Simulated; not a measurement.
# Electron bands of ZrS₂

A single layer of ZrS₂ with a hexagonal cell, 2.9 Å from its lowest to its highest nuclei, a = 3.653 Å in the plane. The bands below were taken from a PBE calculation by the program (a plane-wave cutoff of 420 eV and 6 × 6 × 1 k-points). Dots are the computed points. Zero is the top of the valence band.

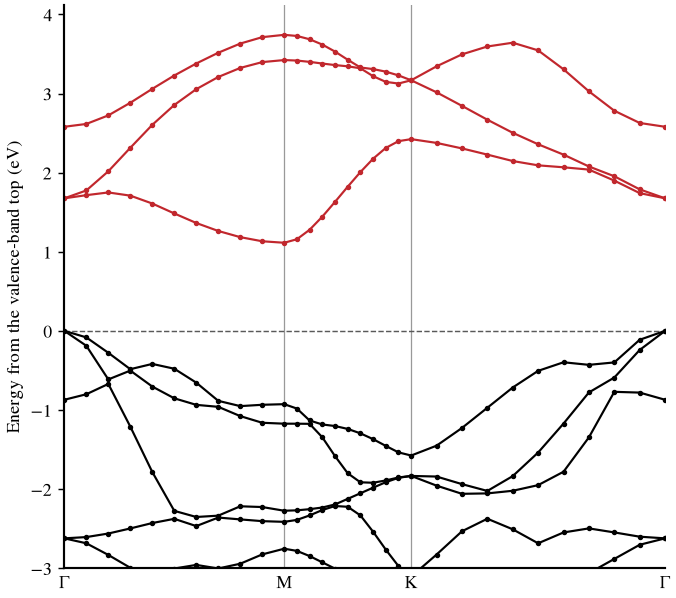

On the lines shown, the highest filled state is at Γ, the lowest empty one at M. That makes an indirect gap of 1.11 eV. Vertical transitions start at 1.68 eV, at Γ. PBE as a rule gives too small a gap, so the measured one is probably larger.

| point | highest filled (eV) | lowest empty (eV) | difference (eV) |
| --- | --- | --- | --- |
| Γ | 0.00 | 1.68 | 1.68 |
| M | −0.93 | 1.11 | 2.04 |
| K | −1.58 | 2.42 | 4.00 |

Run time: 3.9 s on 4 threads of Arm Neoverse N1, shared host (SCF and bands, PBE, ZrS2, 3 atoms, k-mesh 6×6×1, cutoff 420 eV).
